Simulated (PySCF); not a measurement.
**NMR shielding calculation, with input and output: C5H9O2P**

- system: C5H9O2P
- method: GIAO PBE0/pcSseg-1 NMR shielding, non-relativistic, gas phase (PySCF 2.14.0)

The geometry comes from this level: GFN2-xTB. Figures and captions count atoms from 1; the log counts them from 0 in places.

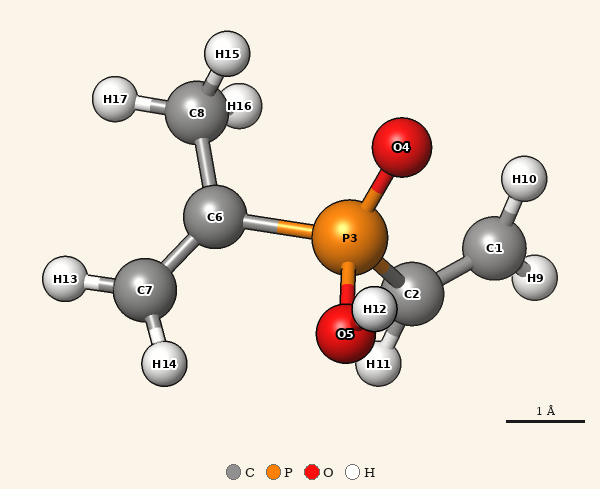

**Figure 1.** The structure (ball-and-stick view, seen at a tilt; atoms are numbered from 1 in the order of the input). Bond lengths as drawn: C–C 1.32 to 1.49 Å, C–H 1.08 to 1.09 Å, C–P 1.82 to 1.83 Å, H–O 0.96 Å and O–P 1.47 to 1.62 Å.

### Input
```
{"job": {"kind": "nmr", "xc": "PBE0", "basis": "pcSseg-1"}, "charge": 0, "multiplicity": 1}
C      2.699323     0.497613     0.262967
C      1.592307     0.636078    -0.442342
P      0.375739    -0.711994    -0.466847
O      0.772781    -1.938738     0.235241
O      0.161124    -0.976319    -2.048754
C     -1.190076     0.036905     0.099031
C     -2.026079     0.599509    -0.757215
C     -1.375693    -0.042859     1.574895
H      3.458108     1.261873     0.320811
H      2.874584    -0.415596     0.809041
H      1.356563     1.524424    -1.008065
H      0.273128    -1.918662    -2.189056
H     -2.950910     1.050986    -0.434028
H     -1.816985     0.620246    -1.813083
H     -1.239521    -1.074513     1.896930
H     -0.611480     0.553531     2.075537
H     -2.359911     0.309546     1.875026
```

The first line tells a small driver script what to run in PySCF; the rest is the geometry in Å.

Run as:
```bash
OMP_NUM_THREADS=1 python <driver script> task.json out
```

### Log
```
coarse grid: 14808 points
cycle   1  E = -686.8921293632  dE =  1.330e+00  |g| = 1.064e+00  |ddm| = 3.857e+00
cycle   2  E = -686.4412505640  dE =  4.509e-01  |g| = 1.850e+00  |ddm| = 3.011e+00
cycle   3  E = -687.0839998538  dE = -6.427e-01  |g| = 3.182e-01  |ddm| = 2.380e+00
cycle   4  E = -687.1043195468  dE = -2.032e-02  |g| = 8.043e-02  |ddm| = 3.263e-01
cycle   5  E = -687.1052397280  dE = -9.202e-04  |g| = 3.309e-02  |ddm| = 7.315e-02
cycle   6  E = -687.1054889479  dE = -2.492e-04  |g| = 5.196e-03  |ddm| = 2.780e-02
cycle   7  E = -687.1054943020  dE = -5.354e-06  |g| = 2.456e-03  |ddm| = 6.562e-03
final grid: 138736 points
cycle   8  E = -687.1749426157  dE = -2.622e-05  |g| = 1.198e-02  |ddm| = 2.987e-02
cycle   9  E = -687.1749036408  dE =  3.897e-05  |g| = 1.835e-02  |ddm| = 2.740e-02
cycle  10  E = -687.1749733158  dE = -6.967e-05  |g| = 2.496e-03  |ddm| = 1.790e-02
cycle  11  E = -687.1749745350  dE = -1.219e-06  |g| = 3.663e-04  |ddm| = 2.156e-03
cycle  12  E = -687.1749745562  dE = -2.123e-08  |g| = 1.935e-04  |ddm| = 4.241e-04
cycle  13  E = -687.1749745646  dE = -8.344e-09  |g| = 3.365e-05  |ddm| = 1.756e-04
cycle  14  E = -687.1749745648  dE = -2.258e-10  |g| = 1.497e-05  |ddm| = 4.000e-05
```

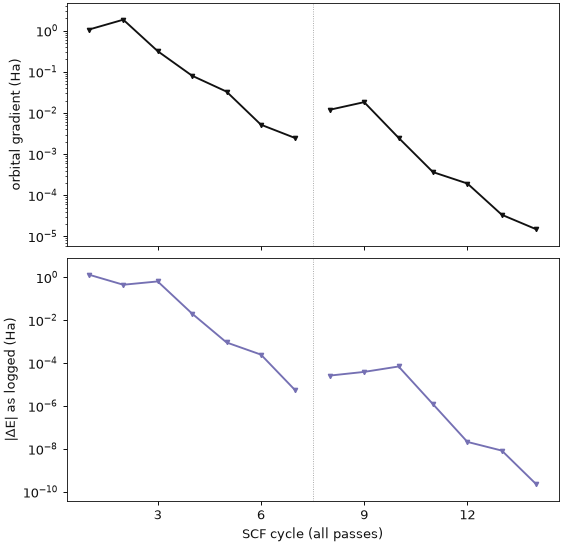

**Figure 2.** Convergence of the self-consistent field: orbital gradient and size of the energy change against the SCF cycle. The dotted line marks the change from a coarse to the final integration grid. The first 7 cycles use a coarse grid, the final grid takes over at cycle 8, and the field converges after 14 cycles in all.

```
converged SCF energy = -687.1749745648

GIAO shielding tensors (ppm)
atom      isotropic    diamagn.    paramagn.     s11        s22        s33       span
  0 C       46.093     253.828    -207.736    -78.937     40.314    176.901    255.839
  1 C       45.663     266.822    -221.159    -65.749     54.044    148.693    214.442
  2 P      296.587     966.977    -670.390    207.102    245.562    437.096    229.994
  3 O      211.960     399.035    -187.075    158.330    169.110    308.440    150.110
  4 O      232.149     391.714    -159.565    163.841    240.457    292.150    128.308
  5 C       34.562     272.393    -237.832    -74.662     29.738    148.609    223.271
  6 C       56.220     253.067    -196.847    -54.343     64.491    158.513    212.856
  7 C      166.189     246.635     -80.446    155.503    157.811    185.254     29.751
  8 H       25.280      28.542      -3.262     22.330     25.017     28.492      6.162
  9 H       25.053      31.336      -6.283     20.967     24.118     30.075      9.108
 10 H       25.454      33.649      -8.195     23.191     24.838     28.334      5.143
 11 H       29.291      30.488      -1.196     22.163     25.091     40.620     18.457
 12 H       25.741      30.994      -5.253     23.031     24.862     29.330      6.300
 13 H       25.677      32.125      -6.448     22.401     24.012     30.619      8.218
 14 H       29.177      29.872      -0.695     24.192     29.399     33.941      9.748
 15 H       29.838      30.892      -1.054     25.542     29.117     34.856      9.314
 16 H       29.904      29.868       0.036     25.848     28.254     35.610      9.762
```

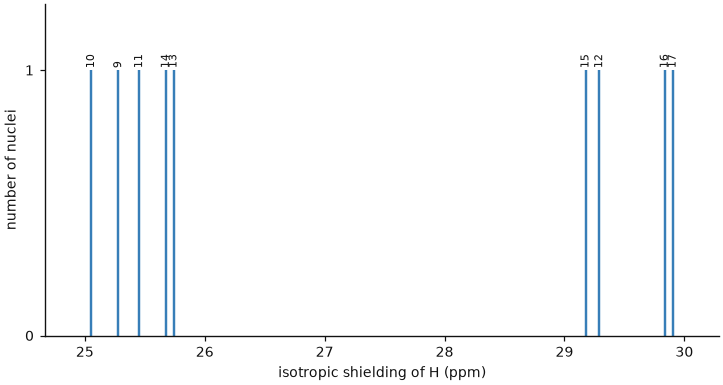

**Figure 3.** Isotropic shieldings of the hydrogen nuclei in this fixed geometry, labelled by atom number; shielding grows to the right, so chemical shift grows to the left. The least shielded is H10 (25.1 ppm), the most shielded H17 (29.9 ppm).

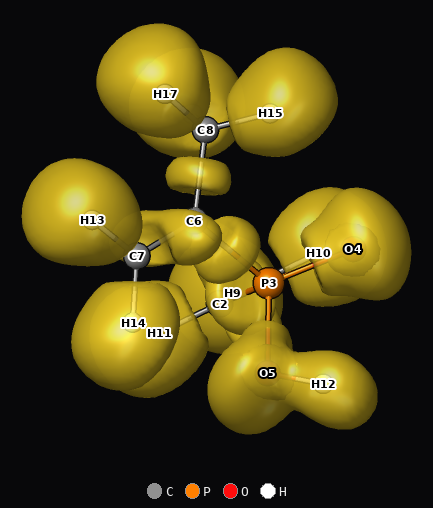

**Figure 4.** Isosurface of the ELF at 0.75 (yellow), seen at an oblique angle. Core shells and regions of very low density are left out. Along the contacts the grid gives the following. C–C (1.32 Å): the ELF peaks at about 0.90 between the atoms; a multiple bond by its length, whose ELF region spreads away from the axis. P–O (1.47 Å): the ELF peaks at about 0.80 between the atoms (a shared but strongly polarised pair).

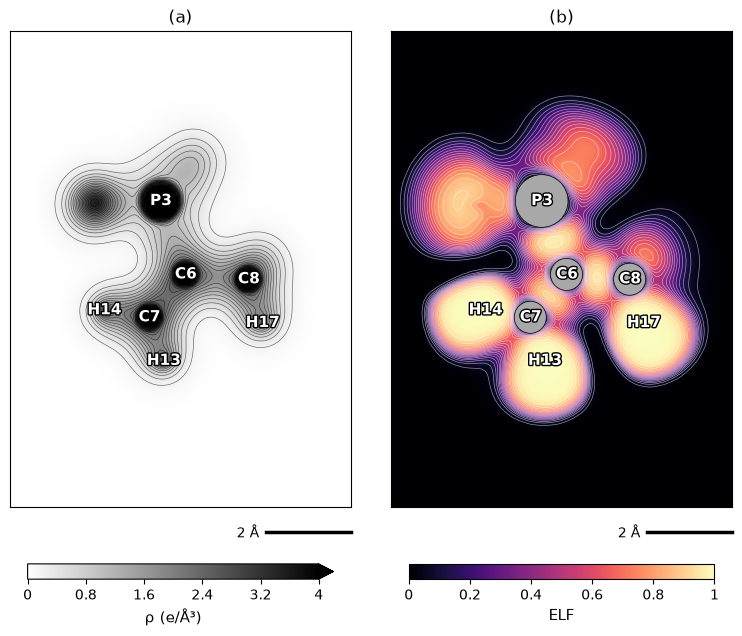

**Figure 5.** (a) electron density; (b) ELF on the plane of atoms C7, C6 and C8. Grey discs, where drawn, cover atomic cores. C–C (1.32 Å): ρ is about 2.3 e/Å³ halfway; the ELF peaks at about 0.90 between the atoms; a double or triple bond. C–P (1.83 Å): ρ at the midpoint is about 1.2 e/Å³; the ELF peaks at about 0.95 between the atoms (a covalent bond). C–H (1.08 Å): ρ is about 2.1 e/Å³ halfway; the ELF climbs to about 1 towards the hydrogen, as it does in any bond to H (a covalent bond by its length).

### Results in brief

```csv
quantity,value
outcome,converged
total energy,−687.174975 hartree
HOMO,−7.89 eV
LUMO,−0.99 eV
dipole moment,2.34 D
"isotropic shielding, C",34.6 to 166.2 ppm
"isotropic shielding, P",296.6 ppm
"isotropic shielding, O",212.0 to 232.1 ppm
"isotropic shielding, H",25.1 to 29.9 ppm
hardware,"1 CPU thread, shared host"
wall time,35 s
peak memory,1 GiB
```

Hardware: one thread of Arm Neoverse V1. The machine was shared with other jobs.
